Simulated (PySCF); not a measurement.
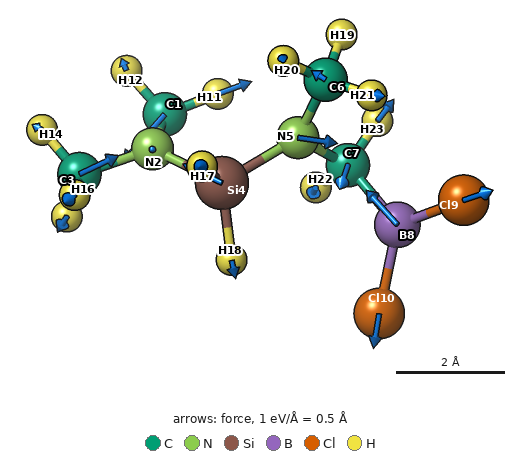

Starting geometry of C$_{4}$H$_{13}$BCl$_{2}$N$_{2}$Si with the computed forces as blue arrows. The picture is a ball-and-stick view, seen at a tilt.

The start comes from GFN2-xTB. Its atoms were then displaced at random by about 0.01 Å.

Method: PBE0-D3(BJ)/def2-SVP geometry optimisation, gas phase in PySCF. 

**Is this structure relaxed? If not, where do the atoms go?**

It isn't relaxed: the largest force vector, on a C atom, is 2.47 eV/Å. The final displacements have little in common with the starting forces (cosine between the two patterns −0.02). The energy falls by 12.4 kcal/mol in 18 geometry steps. An H atom moves most after the best rigid fit: 1.71 Å. By element the largest moves are H 1.71 Å, Cl 1.12 Å, Si 0.89 Å, B 0.66 Å, C 0.61 Å, N 0.44 Å. Among the contacts that change: B–Cl 1.704 → 1.762 Å, N–Si 1.698 → 1.752 Å, B–C 1.606 → 1.561 Å, C–H 1.061 → 1.101 Å. Bond angles that change, for instance: N–C–B 107.7° → 98.1°, N–Si–H 111.0° → 103.3°, N–Si–H 109.3° → 115.6°. Among other motions, groups turn about N–Si by about 55°, N–Si by about 40°.

Cost: the PBE0-D3(BJ)/def2-SVP geometry optimisation behind this (23 atoms in its input) needed 11 min on one thread of Arm Neoverse V2, with a peak memory of 1.2 GiB. The host was shared with other jobs.
